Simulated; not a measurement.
# Electron bands of ScI₃ monolayer

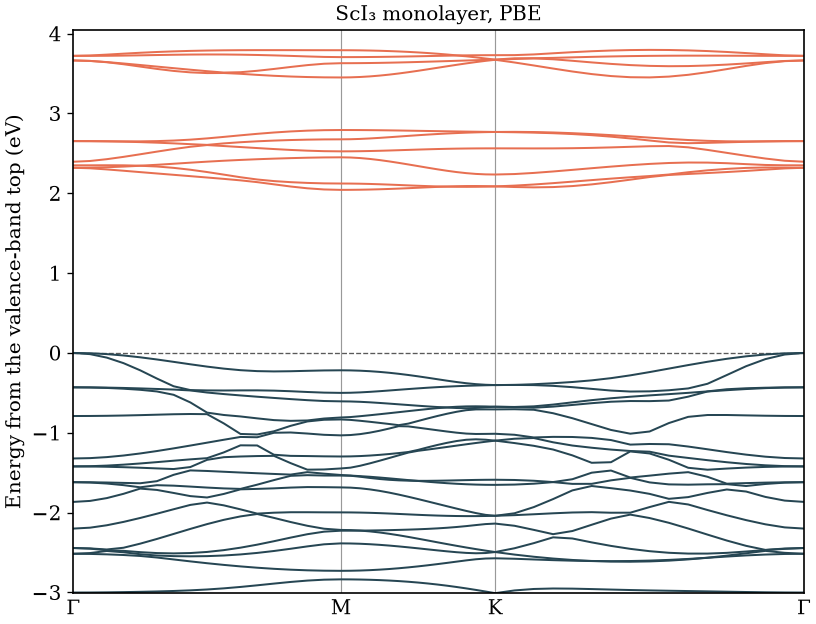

ScI₃ monolayer; a = 7.146 Å in the plane. The bands below were computed with PBE (a plane-wave cutoff of 420 eV and 6 × 6 × 1 k-points). Zero is the top of the valence band.

Along this path the valence-band top lies at Γ and the conduction-band bottom at M. That makes an indirect gap of 2.04 eV. Vertical transitions start at 2.26 eV, at M. PBE as a rule gives too small a gap, so the measured one is probably larger. Spin–orbit coupling is left out.

| point | highest filled (eV) | lowest empty (eV) | difference (eV) |
| --- | --- | --- | --- |
| Γ | 0.00 | 2.32 | 2.32 |
| M | −0.22 | 2.04 | 2.26 |
| K | −0.40 | 2.09 | 2.49 |

Run time: 29 s on 8 threads of Arm Neoverse V2, shared host (SCF, bands and DOS, PBE-D3(BJ), ScI3, 8 atoms, k-mesh 6×6×1, cutoff 420 eV).
